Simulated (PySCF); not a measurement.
## Electronic structure of C$_{3}$H$_{9}$O$_{2}$PSi$_{2}$ in real space

Input

```
{"job": {"kind": "uv", "xc": "B3LYP", "basis": "def2-SVPD", "nstates": 8, "ntriplets": 3}, "charge": 0, "multiplicity": 1}
C     -1.549148    -2.030082     0.041923
C     -1.339647    -0.841596    -0.505806
Si    -0.321205     0.540116     0.294113
O     -0.018417     0.234756     1.864880
C     -1.456373     2.089119     0.276025
O     -1.757360     2.637747     1.309835
Si     1.743266     0.861625    -0.731973
P      3.042107    -0.966338    -0.722706
H     -2.112026    -2.807894    -0.451384
H     -1.167439    -2.272463     1.020313
H     -1.739247    -0.655322    -1.495916
H     -0.528752     0.674368     2.544772
H     -1.832213     2.496107    -0.683285
H      2.561782     1.919481    -0.122309
H      1.591330     1.220903    -2.150554
H      2.838094    -1.250378     0.616722
H      2.038249    -1.838117    -1.114560
```

Run with:

```sh
OMP_NUM_THREADS=1 python probes_run.py task.json out
```

Geometry: GFN2-xTB.

Computed with B3LYP/def2-SVPD, SCF density, gas phase in PySCF.

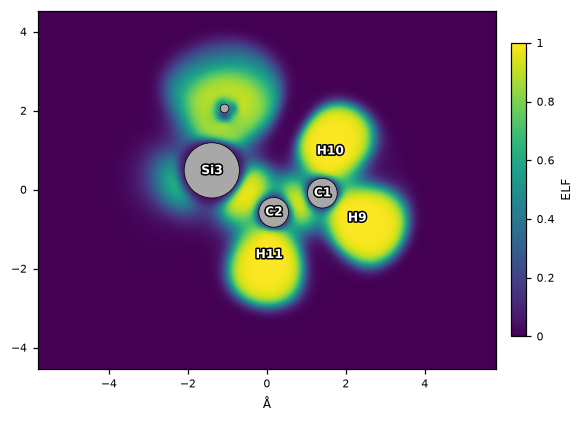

Figure 1. ELF on the plane of atoms C2, C1 and H9. Grey discs cover the atomic cores.

**Read the bonding off the picture.**

- The section cuts through C, Si and H sites.
- C–C (1.33 Å): the ELF peaks at about 0.95 between the atoms: a short, multiple covalent bond.
- C–Si (1.89 Å): the ELF peaks at about 0.95 between the atoms; localised, covalent bonding.
- The ELF also peaks beside O4, away from the bonds: lone-pair regions.

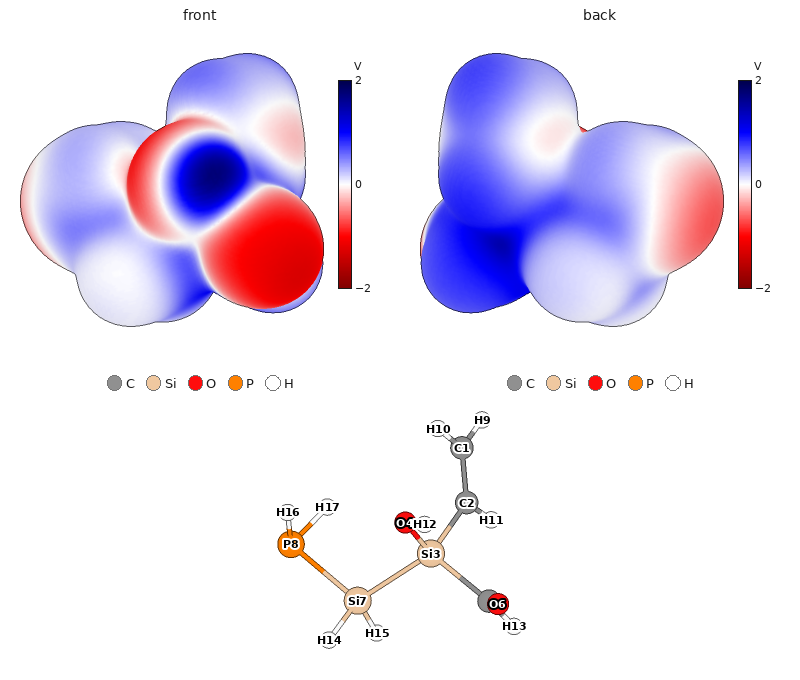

Figure 2. The electrostatic potential painted on the density surface at 0.001 e/bohr³, seen from the front and from behind; the colour scale runs from red (negative) to blue (positive). The bare structure is drawn below in the same view.

**Which sites attract a positive test charge, and which a negative one?**

A positive charge is drawn to the negative regions and a negative charge to the positive ones. The most negative region (about −1.2 V) lies over O6, the most positive (about +1.6 V) over H12. O6 is a likely acceptor of a hydrogen bond.

The TDDFT B3LYP/def2-SVPD run behind this (17 atoms in its input) needed 85 s of wall time on one thread of Arm Neoverse V1, with a peak memory of 1.1 GiB. The host was shared with other jobs.
